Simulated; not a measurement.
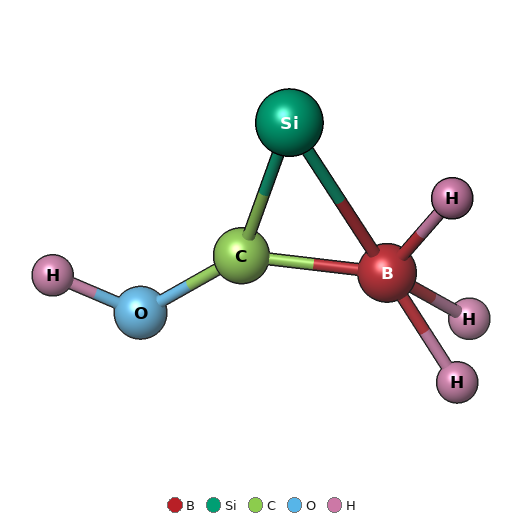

The species has charge +1 and is a spin singlet. Computed geometry: PBE0-D4/def2-TZVP optimisation. No frequency run is at hand to confirm it as a minimum. Properties computed with RKS PBE0-D4/def2-TZVPP.

### Estimate the LUMO energy (Kohn–Sham orbital).

−8.19 eV.

### Give the HOMO energy (Kohn–Sham orbital) at this level.

−12.67 eV.

### Estimate the dispersion correction.

−11.1 kJ/mol.

Run time: a run of the PBE0-D4/def2-TZVPP calculation behind this (8 atoms in its input) took 3.1 s of wall time on 2 threads of Intel Xeon Platinum 8259CL. The host was shared with other jobs. The program was a development build.
